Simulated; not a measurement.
**Single-point calculation, with input and output: LaIr2Si2**

System: LaIr2Si2 (I4/mmm, 5 atoms in the cell).
Method: DFT PBEsol, scalar-relativistic, plane waves, PAW, no spin polarisation.

The structure was built on a prototype by a generator; it need not be a known phase. Figures and captions count atoms from 1; the log counts them from 0 in places.

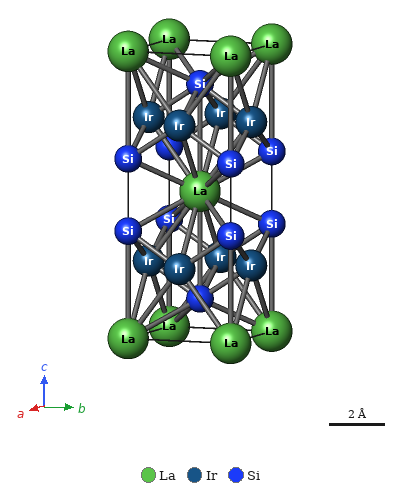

**Figure 1.** The input geometry (ball-and-stick view of the cell 2 times as large as that of the calculation, set on its symmetry axes, seen slightly off an axis). An atom can appear more than once, as a periodic image.

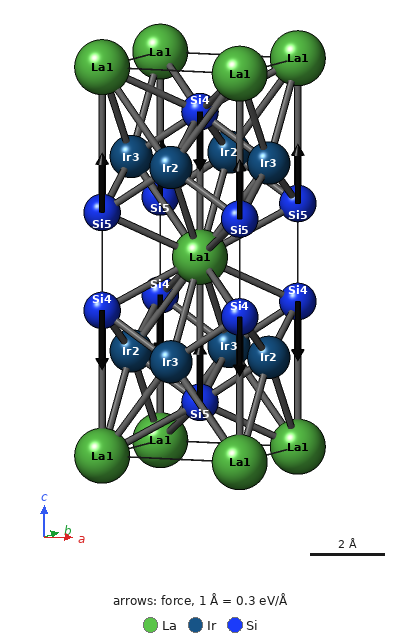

**Figure 2.** Forces on the atoms as black arrows (ball-and-stick view of the cell 2 times as large as that of the calculation, set on its symmetry axes, seen slightly off an axis; atoms are numbered from 1 in the order of the input). The largest act on Si4, Si5 (0.49 eV/Å). The geometry is not a stationary point of this energy.

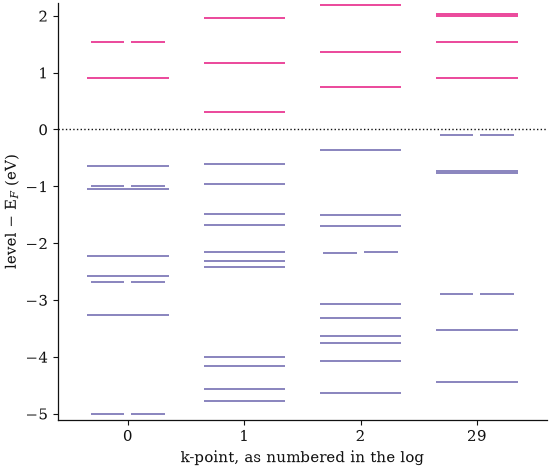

**Figure 3.** Kohn–Sham levels near the Fermi level (dotted) at the few k-points that the log prints; levels within 0.02 eV of each other stand side by side. The system is metallic on the full mesh.

The input that produced these results follows, with the program's output.

Input
```yaml
crystal:
  lattice:
    - [-2.02311507, 2.02311507, 5.29815779]
    - [2.02311507, -2.02311507, 5.29815779]
    - [2.02311507, 2.02311507, -5.29815779]
  atoms:
    - { symbol: La, position: [0.0, 0.0, 0.0] }
    - { symbol: Ir, position: [0.75, 0.25, 0.5] }
    - { symbol: Ir, position: [0.25, 0.75, 0.5] }
    - { symbol: Si, position: [0.374, 0.374, 0.0] }
    - { symbol: Si, position: [0.626, 0.626, 0.0] }
basis:
  ecutwfc: 420
kpoints:
  mp_grid: { grid: [6, 6, 6] }
hamiltonian:
  xc: pbesol
scf:
  occupations: { method: gaussian, width: 0.1 }
output:
  forces: true
  stress: true
  eigenvalues: true
```

Launch command:
```bash
dft run input.yaml --threads 8 --pin off --max-ram 14336MiB --backend cpu --events-out ev --progress --plain --runs-dir out
```

Output
```
basis.fft_grid_basis auto: the FFT boxes are laid along the combinations [[1, 0, 1], [0, 1, 1], [0, 0, 1]] of the cell's own vectors, 4.046, 4.046 and 6.021 Å long. The dense box has 30×30×45 points. Along the cell's own vectors, as sized, it would have 45×45×45, 2.25 times as many. Of the 16 symmetry operations that the crystal satisfies within crystal.symmetry.tolerance (time reversal apart; of a slab, those that keep its plane) the dense box along the cell's own vectors carries 16, and the one as laid loses 12 of those. basis.fft_grid_basis: typed keeps the cell's own vectors: state it where this run's energies or levels are differenced outside the engine with another run's, or held beside a run that keeps those vectors.
Engine: dft, x86_64-unknown-linux-gnu
Pseudopotentials: kind: paw
Pseudopotential: La, paw, valence charge 11, recommended cutoff 420 eV (normal), La.paw
Pseudopotential: Ir, paw, valence charge 17, recommended cutoff 420 eV (normal), Ir.paw
Pseudopotential: Si, paw, valence charge 4, recommended cutoff 420 eV (normal), Si.paw
Functional definition: PBEsol
  exchange = pbesol_x
  correlation = pbesol_c
Crystal: 5 atoms, lattice volume = 86.741 Å³
Basis set: ecut = 420 eV, 1685 PW (Γ), FFT grids on a1+a3, a2+a3, a3, exchange–correlation on 60×60×90 points (8 copies of the dense FFT grid, shifted against one another)
Bands: 32, of which v1, the nominal top of the filled ones, is band 27 counted from 1 (26 counted from 0)
Symmetry: 16 space group operations
Space group: I4/mmm (ITA 139), of the structure as read, at distance tolerance 4.4e-5 Å
k-points: 30 of 216
Non-local potential: La, projectors of the file, l = 0: 3, l = 1: 2, l = 2: 2, l = 3: 3
Non-local potential: Ir, projectors of the file, l = 0: 3, l = 1: 2, l = 2: 2, l = 3: 1
Non-local potential: Si, projectors of the file, l = 0: 2, l = 1: 2, l = 2: 2
PAW form: soft (Blöchl's): semilocal exchange-correlation on the pseudo side does not see the compensation charge
PAW frozen core: La, regenerated for the run's functional, and the local potential with it (the file was generated under x = pbe(κ = 0.804, μ = 0.2195149727645171), c = pbe(β = 0.06672455060314922))
PAW frozen core: Ir, regenerated for the run's functional, and the local potential with it (the file was generated under x = pbe(κ = 0.804, μ = 0.2195149727645171), c = pbe(β = 0.06672455060314922))
PAW frozen core: Si, regenerated for the run's functional, and the local potential with it (the file was generated under x = pbe(κ = 0.804, μ = 0.2195149727645171), c = pbe(β = 0.06672455060314922))
PAW one-centre angular grid: La, 590 points (default); XC on 64 Gauss nodes
PAW one-centre angular grid: Ir, 590 points (default); XC on 64 Gauss nodes
PAW one-centre angular grid: Si, 110 points (default); XC on 64 Gauss nodes
Initial density: superposition of atomic densities (neutral atoms: chi_scale 0, normalization atom), corrected by the library's trained network
Initial wavefunctions: pseudopotential atomic-orbital guess
Functional: x = pbesol(κ = 0.804, μ = 0.12345679012345678), c = pbesol(β = 0.046)
SCF iter   1: F=—  HF=-31007.615130 eV  |F-HF|=—  |Δ(HF+E_count)|=         —  Δρ=3.43e-3  dr2=1.43e-2  ethr=1.77e-3  ⟨swp⟩=5.3  Hψ=3627  notcnv=0
preconditioner: auto → Kerker (q_TF=auto, 2.513 Å⁻¹)  [metal: Δε(μ)=0.032 eV  Ē_g=7.946 eV  σ=0.100 eV  W_gap=0.18  n_scr=32 (ndim 8)  ℏωp=23.6 eV  f_vac=0.000  D(μ)=2.91/eV (n_scr^D=24)]
SCF iter   2: F=—  HF=-31007.613608 eV  |F-HF|=—  |Δ(HF+E_count)|=   1.52e-3  Δρ=1.94e-3  dr2=3.58e-3  ethr=2.70e-5  ⟨swp⟩=2.1  Hψ=1956  notcnv=0
SCF iter   3: F=—  HF=-31007.612860 eV  |F-HF|=—  |Δ(HF+E_count)|=   7.48e-4  Δρ=6.35e-4  dr2=7.65e-4  ethr=6.76e-6  ⟨swp⟩=2.0  Hψ=1445  notcnv=0  defer=1
SCF iter   4: F=—  HF=-31007.612702 eV  |F-HF|=—  |Δ(HF+E_count)|=   1.57e-4  Δρ=1.51e-4  dr2=1.62e-5  ethr=1.44e-6  ⟨swp⟩=2.0  Hψ=1392  notcnv=0  defer=1
SCF iter   5: F=—  HF=-31007.612701 eV  |F-HF|=—  |Δ(HF+E_count)|=   1.91e-6  Δρ=3.96e-5  dr2=2.24e-6  ethr=3.06e-8  ⟨swp⟩=2.0  Hψ=1649  notcnv=0  defer=1
SCF iter   6: F=-31007.612700 eV  HF=-31007.612700 eV  |F-HF|=2.73e-8  |Δ(HF+E_count)|=   2.55e-7  Δρ=7.57e-6  dr2=6.42e-8  ethr=1.89e-10  ⟨swp⟩=8.8  Hψ=4885  notcnv=0
SCF 1 converged in 6 iterations: F = -31007.612700 eV  dr2 = 6.42e-8
  greatest PAW one-centre occupation: 1.000 electrons in one spin orbital (limit 2), on the Ir atom at site 2 (counted from 0), in its partial waves of l = 0
SCF converged after 6 iterations
Free energy (F): -31007.612700 eV
Harris-Foulkes:  -31007.612700 eV  (|F-HF|=2.73e-8)
Internal energy: -31007.598337 eV  (E = F + TS)
E sigma→0 (E₀):  -31007.605518 eV
Entropy (-TS):   -0.014364 eV (-2.873 meV/atom)
Fermi energy:    16.352392 eV
--- Per-component energies (eV) ---
  E_band       = -374.226154
  E_kinetic    = 1529.490607
  E_local      = -4368.062767  (includes V_loc(G=0)·N_el)
  E_nonlocal   = 298.929453
  E_hartree    = 1776.215128
  E_xc         = -785.936750
  E_vxc        = -847.162547  (∫ρ·V_xc dr)
  E_paw        = -24504.548049  (= ΣΔE_a)
  E_vpaw       = -539.865743  (= ΣTr[D̂ρ^β])
  E_aug_tail   = 0.000146  (compensation charges beyond the density's cutoff)
  E_ewald      = -4954.449305
  E_core_change = 0.763200  (= ΣΔE_core)
  E_smearing   = -0.014364  (= −TS)
  E_closure    = -0.000000  (closes the sum)
  Σ components = -31007.612700   (vs F -31007.612700, Δ=0.00e0)
--- Forces (eV/Å), atoms counted from 1 ---
  atom   1  La     0.00000000     0.00000000    -0.00000000
  atom   2  Ir     0.00000000    -0.00000000     0.00000000
  atom   3  Ir     0.00000000    -0.00000000     0.00000000
  atom   4  Si    -0.00000000    -0.00000000    -0.49168836
  atom   5  Si     0.00000000    -0.00000000     0.49168836
  max |Σ_I F_I| component: 2.34e-17 eV/Å
--- Stress (GPa, compression-positive) ---
        2.150950       0.000000      -0.000000
        0.000000       2.150950       0.000000
       -0.000000       0.000000      -6.606251
  P = ⅓ Tr σ = -0.7681 GPa (-7.681 kbar)
--- Band table (eV; the first three rows and the last of 30) ---
  k-point 0: bands = ["-75.9380", "-75.9166", "-32.9692", "-32.9692", "-32.7639", "-32.7434", "-32.7434", "-32.7133", "-15.7667", "0.3354", "0.5251", "0.5251", "5.0551", "7.8558", "9.5326", "11.0058", "11.3532", "11.3532", "13.0880", "13.6628", "13.6628", "13.7670", "14.1343", "15.3103", "15.3540", "15.3540", "15.7155", "17.2483", "17.8858", "17.8858", "18.8467", "18.9377"]
  k-point 1: bands = ["-75.9353", "-75.9193", "-32.9765", "-32.9081", "-32.8079", "-32.7574", "-32.7380", "-32.7194", "-15.7496", "0.3337", "0.3699", "0.4174", "5.7311", "8.0265", "9.9793", "10.8280", "11.5768", "11.7801", "12.2000", "12.3451", "13.9316", "14.0413", "14.2000", "14.6634", "14.8618", "15.4008", "15.7406", "16.6657", "17.5174", "18.3184", "18.8693", "19.0041"]
  k-point 2: bands = ["-75.9299", "-75.9246", "-32.9909", "-32.9352", "-32.7843", "-32.7443", "-32.7318", "-32.7270", "-15.7161", "0.1138", "0.2112", "0.4330", "6.8105", "8.2926", "9.5889", "10.2583", "11.7174", "12.2827", "12.5896", "12.7144", "13.0346", "13.2760", "14.1857", "14.2005", "14.6485", "14.8486", "15.9948", "17.1063", "17.7098", "18.5481", "18.8065", "18.8462"]
  k-point 29: bands = ["-75.9380", "-75.9166", "-32.9693", "-32.9693", "-32.7641", "-32.7434", "-32.7434", "-32.7133", "-15.7627", "0.1565", "0.5390", "0.5390", "6.2095", "6.6780", "10.0578", "11.0239", "11.0391", "11.0391", "11.9180", "12.8171", "13.4525", "13.4525", "15.5909", "15.6217", "16.2486", "16.2486", "17.2482", "17.8923", "18.3541", "18.3892", "18.6192", "18.6192"]
```

Key numbers

| quantity | value |
| --- | --- |
| outcome | converged |
| space group (tolerance 0.01 Å) | I4/mmm (139) |
| electrons treated | 53 |
| free energy | −31007.6127 eV |
| Fermi energy | 16.352 eV |
| gap on the k-point mesh | none (metallic) |
| pressure | −0.77 GPa |
| largest force (length of the vector) | 0.492 eV/Å |
| hardware | 8 threads of AMD EPYC (Zen 3), 32 GiB of memory available, shared host |
| wall time | 0.92 s (CPU time 5 s) |
| peak memory | 0.57 GiB |

Spin–orbit coupling is left out, which matters for Ir.
